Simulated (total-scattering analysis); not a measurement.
# Cooling Cu₇₁Ta₂₉: from the melt to an amorphous solid

Here are three simulated samples of Cu₇₁Ta₂₉ that differ in temperature. The method: classical molecular dynamics, EAM Cu-Ta potential (Zhou, Johnson and Wadley, Phys. Rev. B 69, 144113 (2004)). Each curve is an average over some 8 ps. The melt was made from a random start and cooled at 50 K/ps.

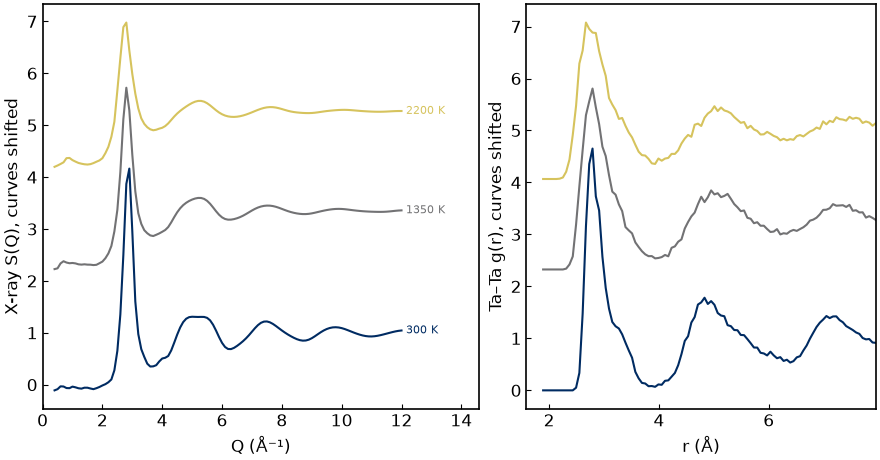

```
temperature (K)  density (g/cm³)  highest peak of S(Q) (Å⁻¹)  S there  Ta–Ta distance (Å)  Ta around Ta up to 3.9 Å
            300            11.70                        2.87     4.22                2.77                       4.9
           1350            11.04                        2.81     3.37                2.80                       4.9
           2200            10.49                        2.76     2.76                2.69                       4.7
```

On cooling from 2200 to 300 K the highest peak of S(Q) grows from 2.76 to 4.22: the colder the sample, the sharper its local order. The hottest sample is 10.3 % less dense than the coldest. At 300 K the atoms hardly diffuse any more, yet the curve still looks like a liquid's: broad waves and no sharp lines. That is what marks an amorphous solid. So fast a quench leaves no time for crystals; at ordinary rates they may well form. S(Q) may fall below zero in this (Faber–Ziman) form, because a smooth part from the difference between the atoms, ⟨f²⟩ − ⟨f⟩², is taken off first.

The run (LAMMPS, dynamics of 65988 steps in all, Ta22Cu53, 600 atoms) took 79 s on 1 thread of Arm Neoverse V1, shared host.
